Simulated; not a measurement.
ThSi2 (space group P6/mmm, No. 191): the input geometry of an electronic-structure calculation (not necessarily at equilibrium).

```
Th Si
1.0
     4.10249    0.00000    0.00000
    -2.05124    3.55286    0.00000
     0.00000    0.00000    4.19693
Th Si
1 2
Direct
  0.00000 0.00000 0.00000
  0.66667 0.33333 0.50000
  0.33333 0.66667 0.50000
```

Bonds are taken as Si–Si below 2.7 Å; Th is left out of the net, as the electropositive filling of the structure. The graph is simplified in the usual way: terminal and isolated atoms are pruned, two-connected atoms become edges.

What net does this leave?

The result is a uninodal 3-connected, two-periodic (layers) net: Si is a 3-connected node. It is the hcb net, known from graphene. The layers lie parallel to (001).

```
node  links  point symbol       coordination sequence
  Si      3            6³  3 6 9 12 15 18 21 24 27 30
```

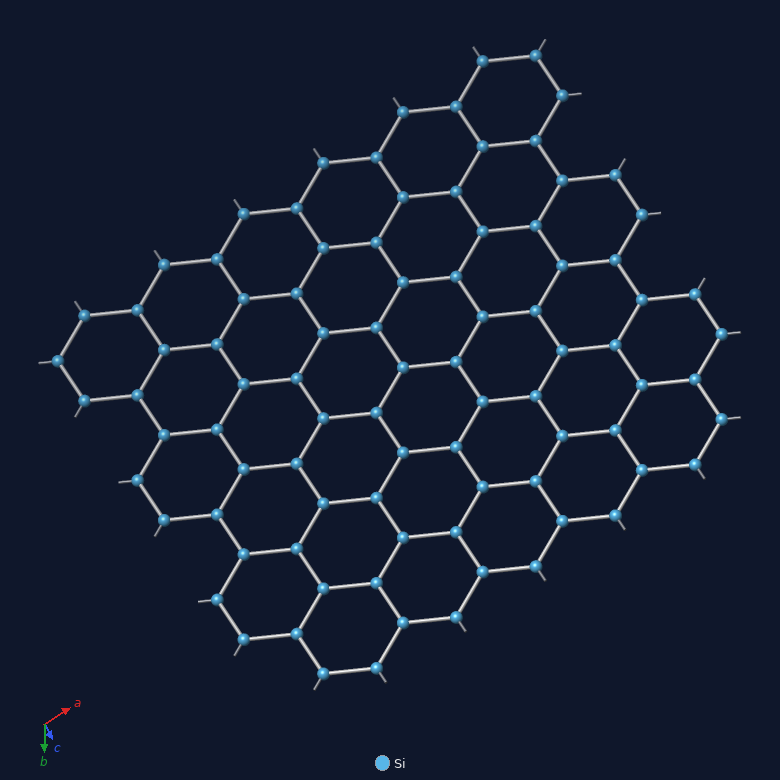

Nodes are coloured by topological kind. One layer is drawn. Short stubs are edges that leave the cut-out.

The run behind this (3 atoms in its input) took 24 s on one thread (processor not recorded). The program was a development build.
